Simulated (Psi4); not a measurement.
## Excited-state calculation, with input and output: AlF$_{3}$

System: AlF$_{3}$.
Method: TDDFT (wB97)/6-311G**, RKS, sfX2C (Psi4 1.11).

The geometry comes from this level: GFN2-xTB.

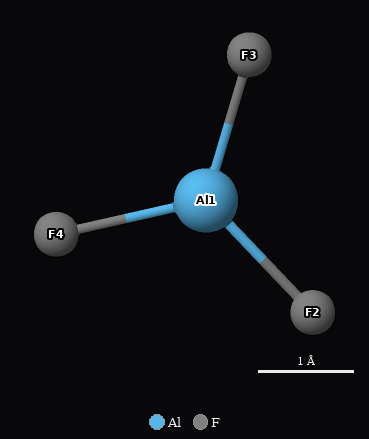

Figure 1. The input geometry (ball-and-stick view, seen at a tilt; atoms are numbered from 1 in the order of the input). Sticks mark near contacts. Bond lengths as drawn: Al–F 1.63 Å.

Input (job.in)
```python
memory 1600 mb

molecule {
  Al    -0.000200    -0.000290    -0.001260
  F      1.630840    -0.027090     0.013490
  F     -0.791540     1.425990    -0.016640
  F     -0.839100    -1.398610     0.004400
  symmetry c1
}

set {
  basis        6-311G**
  scf_type     disk_df
  save_jk      true
  relativistic x2c
}

from psi4.driver.procrouting.response.scf_response import tdscf_excitations
e, wfn = energy('wb97', return_wfn=True)
states = tdscf_excitations(wfn, states=5, tda=False)
```

Machine: 1 thread of AMD EPYC (Zen 3), 24 GiB of memory available, shared host.

Command:
```bash
psi4 job.in job.out -n 1
```

What the program printed
```
Psi4 1.11 release

Relativistic analytic gradients are not implemented yet, re-routing to finite differences.

   => Loading Basis Set <=

    Name: 6-311G**
    Role: ORBITAL
    Keyword: BASIS

         ---------------------------------------------------------
                                   SCF
                              RKS Reference
                        1 Threads,   1525 MiB Core
         ---------------------------------------------------------

  ==> Geometry <==

    Molecular point group: c1
    Full point group: C1

    Geometry (in Angstrom), charge = 0, multiplicity = 1:

       Center              X                  Y                   Z               Mass
    ------------   -----------------  -----------------  -----------------  -----------------
         AL          -0.000180987272    -0.000262431544    -0.001137957472    26.981538530000
         F            1.630859012728    -0.027062431544     0.013612042528    18.998403162730
         F           -0.791520987272     1.426017568456    -0.016517957472    18.998403162730
         F           -0.839080987272    -1.398582431544     0.004522042528    18.998403162730

  Running in c1 symmetry.

  Rotational constants: A =      0.22238  B =      0.22233  C =      0.11118 [cm^-1]
  Rotational constants: A =   6666.79717  B =   6665.36887  C =   3333.04374 [MHz]
  Nuclear repulsion =  159.395255335653616

  Charge       = 0
  Multiplicity = 1
  Electrons    = 40
  Nalpha       = 20
  Nbeta        = 20

  ==> Algorithm <==

  SCF Algorithm Type is DISK_DF.
  DIIS enabled.
  MOM disabled.
  Fractional occupation disabled.
  Guess Type is SAD.
  Energy threshold   = 1.00e-06
  Density threshold  = 1.00e-06
  Integral threshold = 1.00e-12

  ==> Primary Basis <==

  Basis Set: 6-311G**
    Blend: 6-311G**
    Number of shells: 36
    Number of basis functions: 80
    Number of Cartesian functions: 84
    Spherical Harmonics?: true
    Max angular momentum: 2

  ==> DFT Potential <==

   => LibXC <=

    Version 7.1.2

   => Composite Functional: WB97 <=

    wB97 GGA Exchange-Correlation Functional

    Deriv               =              1
    GGA                 =           TRUE
    Meta                =          FALSE

    Exchange Hybrid     =          FALSE
    MP2 Hybrid          =          FALSE

   => Exchange-Correlation Functionals <=

    1.0000   wB97 range-separated functional

   => Exact (HF) Exchange <=

    1.0000            HF,LR [omega = 0.4000]

   => LibXC Density Thresholds  <==

    XC_HYB_GGA_XC_WB97:  1.00E-14

   => Molecular Quadrature <=

    Radial Scheme          =       TREUTLER
    Pruning Scheme         =           NONE
    Nuclear Scheme         =       TREUTLER

    Blocking Scheme        =         OCTREE
    BS radius alpha        =              1
    Pruning alpha          =              1
    Radial Points          =             75
    Spherical Points       =            302
    Total Points           =          88014
    Total Blocks           =            729
    Max Points             =            256
    Max Functions          =             75
    Weights Tolerance      =       1.00E-15

   => Loading Basis Set <=

    Name: (6-311G** AUX)
    Role: JKFIT
    Keyword: DF_BASIS_SCF

   => Loading Basis Set <=

    Name: (6-311G** AUX)
    Role: DECON
    Keyword: BASIS_RELATIVISTIC

  ==> Integral Setup <==

  ==> DiskDFJK: Density-Fitted J/K Matrices <==

    J tasked:                  Yes
    K tasked:                   No
    wK tasked:                 Yes
    Omega:               4.000E-01
    Integrals threads:           1
    Memory [MiB]:             1012
    Algorithm:                Core
    Integral Cache:           NONE
    Schwarz Cutoff:          1E-12
    Fitting Condition:       1E-10

   => Auxiliary Basis Set <=

  Basis Set: (6-311G** AUX)
    Blend: CC-PVTZ-JKFIT
    Number of shells: 112
    Number of basis functions: 358
    Number of Cartesian functions: 433
    Spherical Harmonics?: true
    Max angular momentum: 4

  Cached 100.0% of DFT collocation blocks in 0.129 [GiB].

 OEINTS: Using relativistic (X2C) overlap, kinetic, and potential integrals.
         ------------------------------------------------------------
         Spin-Free X2C Integrals at the One-Electron Level (SFX2C-1e)
         ------------------------------------------------------------

  ==> X2C Options <==

    Computational Basis: 6-311G**
    X2C Basis: (6-311G** AUX)
    The X2C Hamiltonian will be computed in the X2C Basis

    Comparing only 80 out of 137 elements of H_Dirac

    The 1-norm of |H_X2C - H_Dirac| is: 248.252344537994

    WARNING: The X2C and Dirac Hamiltonians have substatially different eigenvalues!
             This is probably caused by the recontraction of the basis set.

  Minimum eigenvalue in the overlap matrix is 2.6813325040E-02.
  Reciprocal condition number of the overlap matrix is 7.7219298483E-03.
    Using symmetric orthogonalization.

  ==> Pre-Iterations <==

  SCF Guess: Superposition of Atomic Densities via on-the-fly atomic UHF (no occupation information).

   -------------------------
    Irrep   Nso     Nmo
   -------------------------
     A         80      80
   -------------------------
    Total      80      80
   -------------------------

  ==> Iterations <==

                           Total Energy        Delta E     RMS |[F,P]|

   @DF-RKS iter SAD:  -541.65480291530230   -5.41655e+02   0.00000e+00
   @DF-RKS iter   1:  -542.68443342470960   -1.02963e+00   1.01373e-02 ADIIS/DIIS
   @DF-RKS iter   2:  -542.65467642489966    2.97570e-02   1.15063e-02 ADIIS/DIIS
   @DF-RKS iter   3:  -542.87435300089771   -2.19677e-01   5.15315e-04 ADIIS/DIIS
   @DF-RKS iter   4:  -542.87454099122533   -1.87990e-04   1.33933e-04 ADIIS/DIIS
   @DF-RKS iter   5:  -542.87457382251011   -3.28313e-05   9.67964e-06 DIIS
   @DF-RKS iter   6:  -542.87457425516141   -4.32651e-07   2.06735e-06 DIIS
   @DF-RKS iter   7:  -542.87457429322558   -3.80642e-08   1.01834e-06 DIIS
   @DF-RKS iter   8:  -542.87457429566655   -2.44097e-09   4.08218e-07 DIIS
  Energy and wave function converged.

  ==> Post-Iterations <==

   Electrons on quadrature grid:
      Ntotal   =   39.9999305396 ; deviation = -6.946e-05

    Orbital Energies [Eh]
    ---------------------

    Doubly Occupied:

       1A    -55.785132     2A    -24.491080     3A    -24.490956
       4A    -24.490949     5A     -4.255694     6A     -2.826872
       7A     -2.820668     8A     -2.820641     9A     -1.300876
      10A     -1.287196    11A     -1.287060    12A     -0.628833
      13A     -0.583973    14A     -0.583922    15A     -0.566232
      16A     -0.550084    17A     -0.550028    18A     -0.541412
      19A     -0.541273    20A     -0.520868

    Virtual:

      21A      0.037789    22A      0.070574    23A      0.123807
      24A      0.123827    25A      0.174800    26A      0.309771
      27A      0.309893    28A      0.332830    29A      0.615842
      30A      0.615985    31A      0.728967    32A      0.738274
      33A      0.738294    34A      0.740235    35A      0.949570
      36A      0.949631    37A      1.134298    38A      1.138045
      39A      1.138105    40A      1.171865    41A      1.197929
      42A      1.198019    43A      1.205541    44A      1.205578
      45A      1.220634    46A      1.825020    47A      1.825291
      48A      1.864729    49A      3.852337    50A      3.879080
      51A      3.879179    52A      3.881991    53A      3.882088
      54A      3.882091    55A      3.887710    56A      3.890266
      57A      3.961145    58A      3.961225    59A      3.969912
      60A      3.982547    61A      3.982663    62A      4.307113
      63A      4.307295    64A      4.394987    65A      6.140949
      66A      6.141036    67A      6.178997    68A      6.208731
      69A      6.208833    70A      6.218151    71A      6.223603
      72A      6.252845    73A      6.252957    74A      7.862462
      75A      8.261028    76A      8.261559    77A     65.155282
      78A     65.155314    79A     65.161177    80A    115.118982

    Final Occupation by Irrep:
              A
    DOCC [    20 ]
    NA   [    20 ]
    NB   [    20 ]

  @DF-RKS Final Energy:  -542.87457429566655

   => Energetics <=

    Nuclear Repulsion Energy =            159.3952553356536157
    One-Electron Energy =               -1074.8392623274580728
    Two-Electron Energy =                 414.5350825129219174
    DFT Exchange-Correlation Energy =     -41.9656498167839516
    Empirical Dispersion Energy =           0.0000000000000000
    VV10 Nonlocal Energy =                  0.0000000000000000
    Total Energy =                       -542.8745742956665481

Computation Completed

Properties will be evaluated at   0.000000,   0.000000,   0.000000 [a0]

Properties computed using the SCF density matrix

 Multipole Moments:

 ------------------------------------------------------------------------------------
     Multipole            Electronic (a.u.)      Nuclear  (a.u.)        Total (a.u.)
 ------------------------------------------------------------------------------------

 L = 1.  Multiply by 2.5417464519 to convert [e a0] to [Debye]
 Dipole X            :         -0.0009061           -0.0000746           -0.0009807
 Dipole Y            :         -0.0013076           -0.0001082           -0.0014158
 Dipole Z            :         -0.0049219           -0.0004692           -0.0053911
 Magnitude           :                                                    0.0056596

 ------------------------------------------------------------------------------------

	total time  =          3 seconds =       0.05 minutes

******************************************************************************************
**********                               WARNING                                **********
**********       The names of excited state variables changed between 1.5       **********
**********     and 1.6. For a quick solution, remove the symmetry specifier     **********
**********   from the variable name. For full details, see 'Notes on Psivars'   **********
**********                        in the documentation.                         **********
******************************************************************************************

         ---------------------------------------------------------
                         TDSCF excitation energies
         ---------------------------------------------------------

  ==> Options <==

     Residual threshold  : 1.0000e-04
     Initial guess       : denominators
     Reference           : RHF
     Solver type         : RPA (Hamiltonian)

  ==> Requested Excitations <==

      5 singlet states with A symmetry

  ==> Seeking the lowest 5 singlet states with A symmetry

                        Generalized Hamiltonian Solver

  ==> Options <==

    Max number of iterations        = 60
    Eigenvector tolerance           = 1.0000e-04
    Max number of expansion vectors = 1000

  => Iterations <=
                              Max[D[value]]     Max[|R|]   # vectors
  HamiltonianSolver iter   1:   3.64602e-01  1.55206e-01     20
  HamiltonianSolver iter   2:   1.04725e-02  6.32640e-02     30
  HamiltonianSolver iter   3:   4.85330e-04  1.03488e-02     40
  HamiltonianSolver iter   4:   1.74327e-05  3.22942e-03     50
  HamiltonianSolver iter   5:   1.01740e-06  6.87105e-04     60
  HamiltonianSolver iter   6:   7.32377e-08  2.15876e-04     70
  HamiltonianSolver iter   7:   1.82633e-08  5.86814e-05     78      Converged

******************************************************************************************
**********                               WARNING                                **********
**********  Length-gauge rotatory strengths are **NOT** gauge-origin invariant  **********
******************************************************************************************

                                    Excitation Energy         Total Energy        Oscillator Strength             Rotatory Strength
     #   Sym: GS->ES (Trans)        au              eV              au          au (length)    au (velocity)    au (length)    au (velocity)
    ---- -------------------- --------------- --------------- --------------- --------------- --------------- --------------- ---------------
     1        A->A (1 A)       0.32166         8.75294        -542.55291       0.0000          0.0000          0.0000          0.0000
     2        A->A (1 A)       0.34023         9.25818        -542.53434       0.0000          0.0000         -0.0000         -0.0000
     3        A->A (1 A)       0.34035         9.26137        -542.53423       0.0000          0.0000         -0.0000         -0.0000
     4        A->A (1 A)       0.35413         9.63633        -542.52045       0.0947          0.1269          0.0000          0.0000
     5        A->A (1 A)       0.35420         9.63827        -542.52037       0.0949          0.1272          0.0000          0.0000

Contributing excitations and de-excitations
Only contributions with abs(coeff) > 1.00e-01 will be printed:

Excited State    1 (1 A):   0.32166 au   141.65 nm f = 0.0000
  Sums of squares: Xssq =  1.000232e+00; Yssq =  2.318079e-04; Xssq - Yssq =  1.000000e+00
     20a  ->  21a     0.979932 (96.027%)

Excited State    2 (1 A):   0.34023 au   133.92 nm f = 0.0000
  Sums of squares: Xssq =  1.000226e+00; Yssq =  2.264730e-04; Xssq - Yssq =  1.000000e+00
     15a  ->  23a    -0.104826 ( 1.099%)
     19a  ->  21a    -0.976005 (95.258%)

Excited State    3 (1 A):   0.34035 au   133.87 nm f = 0.0000
  Sums of squares: Xssq =  1.000226e+00; Yssq =  2.263691e-04; Xssq - Yssq =  1.000000e+00
     15a  ->  24a    -0.105443 ( 1.112%)
     18a  ->  21a    -0.976042 (95.266%)

Excited State    4 (1 A):   0.35413 au   128.66 nm f = 0.0947
  Sums of squares: Xssq =  1.000487e+00; Yssq =  4.866863e-04; Xssq - Yssq =  1.000000e+00
     13a  ->  21a    -0.170283 ( 2.900%)
     17a  ->  21a     0.949105 (90.080%)
     18a  ->  22a    -0.121244 ( 1.470%)
     20a  ->  23a     0.124383 ( 1.547%)

Excited State    5 (1 A):   0.35420 au   128.64 nm f = 0.0949
  Sums of squares: Xssq =  1.000487e+00; Yssq =  4.869089e-04; Xssq - Yssq =  1.000000e+00
     14a  ->  21a     0.171266 ( 2.933%)
     16a  ->  21a    -0.948911 (90.043%)
     19a  ->  22a     0.121911 ( 1.486%)
     20a  ->  24a     0.123601 ( 1.528%)

******************************************************************************************
**********                               WARNING                                **********
**********       The names of excited state variables changed between 1.5       **********
**********     and 1.6. For a quick solution, remove the symmetry specifier     **********
**********   from the variable name. For full details, see 'Notes on Psivars'   **********
**********                        in the documentation.                         **********
******************************************************************************************

    Psi4 run time: 0:00:12.78
```

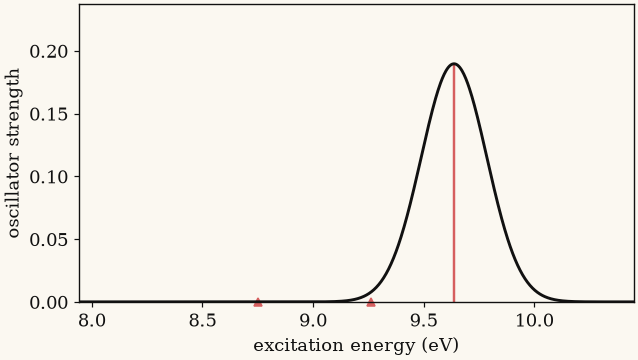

Figure 2. Computed excitations as sticks (degenerate states added up, dark ones marked on the axis), with a Gaussian envelope of 0.35 eV full width at half maximum, scaled to the tallest. Of the 5 states the lowest lies at 8.75 eV (f = 0.000); the strongest line is at 9.64 eV, or 129 nm (f = 0.190, summed over 2 states that lie within 0.004 eV).

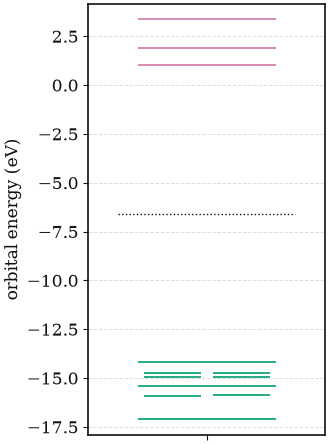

Figure 3. Orbital energies near the frontier; the dotted line parts filled from empty levels, and levels within 0.02 eV of each other stand side by side. Highest filled −14.17 eV, lowest empty 1.03 eV, 15.20 eV apart.

Results in brief

| quantity | value |
| --- | --- |
| outcome | converged |
| total energy | −542.874574 hartree |
| basis functions | 80 |
| HOMO | −14.17 eV |
| LUMO | 1.03 eV |
| dipole moment | 0.01 D |
| lowest excitation | 8.75 eV |
| wall time | 14 s |
| peak memory | 0.37 GiB |
